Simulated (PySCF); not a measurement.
NMR shielding calculation, with input and output: C7H5NO

- system: C7H5NO, SMILES N#COc1ccccc1
- method: GIAO WP04/pcSseg-1 NMR shielding, non-relativistic, IEF-PCM chloroform (PySCF 2.14.0)

The geometry comes from this level: PBE0-D3(BJ)/def2-SVP. It belongs to a series of runs on one base structure; here: solvent chloroform. Figures and captions count atoms from 1; the log counts them from 0 in places.

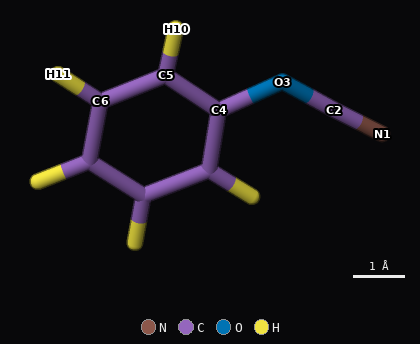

**Figure 1.** The structure (stick view, seen at a tilt; atoms are numbered from 1 in the order of the input).

## The input
```
{"job": {"kind": "nmr", "xc": "WP04", "basis": "pcSseg-1", "solvent": "chloroform", "pop": false}, "charge": 0, "multiplicity": 1}
N      3.762424    -1.196459     0.345811
C      2.968624    -0.354034     0.260204
O      2.124730     0.606867     0.165377
C      0.761469     0.320744     0.057405
C     -0.073358     1.422515    -0.079753
C     -1.444109     1.207711    -0.191383
C     -1.960375    -0.088282    -0.164828
C     -1.099256    -1.174902    -0.026327
C      0.277184    -0.980185     0.086252
H      0.358968     2.424116    -0.098910
H     -2.113624     2.063603    -0.300913
H     -3.036420    -0.250766    -0.252517
H     -1.496313    -2.192100    -0.004704
H      0.962658    -1.823921     0.195399
```

The first line tells a small driver script what to run in PySCF; the rest is the geometry in Å.

Hardware: 1 CPU thread, shared host.

Launch command:
```bash
OMP_NUM_THREADS=1 python <driver script> task.json out
```

## Log
```
coarse grid: 12856 points
cycle   1  E = -408.5023392208  dE =  1.556e+00  |g| = 9.369e-01  |ddm| = 3.899e+00
cycle   2  E = -408.0807279604  dE =  4.216e-01  |g| = 1.648e+00  |ddm| = 1.753e+00
cycle   3  E = -408.6365779870  dE = -5.559e-01  |g| = 4.570e-01  |ddm| = 1.249e+00
cycle   4  E = -408.6808407918  dE = -4.426e-02  |g| = 1.026e-01  |ddm| = 3.306e-01
cycle   5  E = -408.6824886107  dE = -1.648e-03  |g| = 3.557e-02  |ddm| = 7.545e-02
cycle   6  E = -408.6827399030  dE = -2.513e-04  |g| = 8.977e-03  |ddm| = 3.153e-02
cycle   7  E = -408.6827574958  dE = -1.759e-05  |g| = 2.833e-03  |ddm| = 9.145e-03
cycle   8  E = -408.6827593610  dE = -1.865e-06  |g| = 9.932e-04  |ddm| = 2.808e-03
final grid: 127520 points
cycle   9  E = -408.7760890877  dE = -4.892e-05  |g| = 9.064e-03  |ddm| = 5.967e-02
cycle  10  E = -408.7760662323  dE =  2.286e-05  |g| = 1.411e-02  |ddm| = 1.738e-02
cycle  11  E = -408.7761054672  dE = -3.923e-05  |g| = 3.196e-03  |ddm| = 1.053e-02
cycle  12  E = -408.7761076561  dE = -2.189e-06  |g| = 8.130e-04  |ddm| = 2.457e-03
cycle  13  E = -408.7761077771  dE = -1.210e-07  |g| = 2.425e-04  |ddm| = 5.854e-04
cycle  14  E = -408.7761077885  dE = -1.139e-08  |g| = 6.127e-05  |ddm| = 1.801e-04
cycle  15  E = -408.7761077892  dE = -7.051e-10  |g| = 2.887e-05  |ddm| = 6.381e-05
```

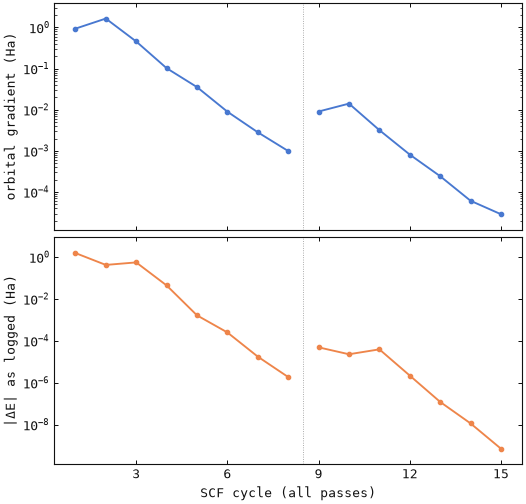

**Figure 2.** Convergence of the self-consistent field: orbital gradient and size of the energy change against the SCF cycle. The dotted line marks the change from a coarse to the final integration grid. The first 8 cycles use a coarse grid, the final grid takes over at cycle 9, and the field converges after 15 cycles in all.

```
converged SCF energy = -408.7761077892

GIAO shielding tensors (ppm)
atom      isotropic    diamagn.    paramagn.     s11        s22        s33       span
  0 N       53.971     339.546    -285.575   -106.710    -31.832    300.455    407.164
  1 C       61.544     262.169    -200.625    -52.306    -50.993    287.930    340.235
  2 O      203.581     396.785    -193.203    158.410    177.723    274.611    116.201
  3 C       13.265     259.055    -245.790    -74.430     29.933     84.291    158.721
  4 C       50.581     253.146    -202.565    -38.002     33.260    156.485    194.487
  5 C       36.314     254.331    -218.016    -71.028     18.112    161.859    232.887
  6 C       39.666     254.499    -214.833    -69.616     23.135    165.480    235.096
  7 C       36.197     254.662    -218.465    -71.443     18.027    162.007    233.451
  8 C       53.293     259.793    -206.500    -35.366     33.984    161.262    196.628
  9 H       24.472      30.256      -5.784     20.517     24.473     28.424      7.907
 10 H       24.133      29.504      -5.371     20.733     24.722     26.943      6.210
 11 H       24.232      29.796      -5.563     21.010     24.800     26.888      5.878
 12 H       24.078      30.787      -6.709     20.616     24.499     27.119      6.503
 13 H       24.139      34.194     -10.055     19.865     23.526     29.027      9.161
```

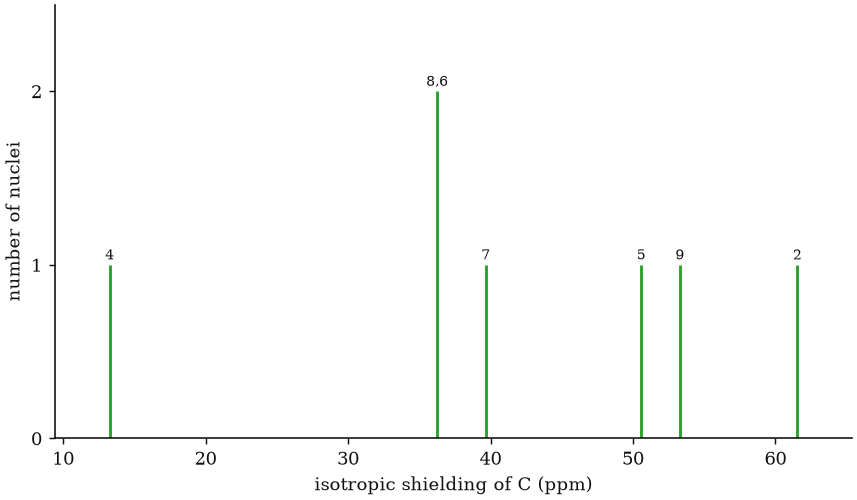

**Figure 3.** Isotropic shieldings of the carbon nuclei in this fixed geometry, labelled by atom number; shielding grows to the right, so chemical shift grows to the left. The least shielded is C4 (13.3 ppm), the most shielded C2 (61.5 ppm).

## Key numbers

```json
{"quantity": "outcome", "value": "converged"}
{"quantity": "total energy", "value": "−408.776108 hartree"}
{"quantity": "HOMO", "value": "−8.59 eV"}
{"quantity": "LUMO", "value": "−2.85 eV"}
{"quantity": "dipole moment", "value": "5.45 D"}
{"quantity": "isotropic shielding, N", "value": "54.0 ppm"}
{"quantity": "isotropic shielding, C", "value": "13.3 to 61.5 ppm"}
{"quantity": "isotropic shielding, O", "value": "203.6 ppm"}
{"quantity": "isotropic shielding, H", "value": "24.1 to 24.5 ppm"}
{"quantity": "wall time", "value": "26 s"}
{"quantity": "peak memory", "value": "0.93 GiB"}
```

Hardware: one thread of Intel Xeon Platinum 8488C. The machine was shared with other jobs.
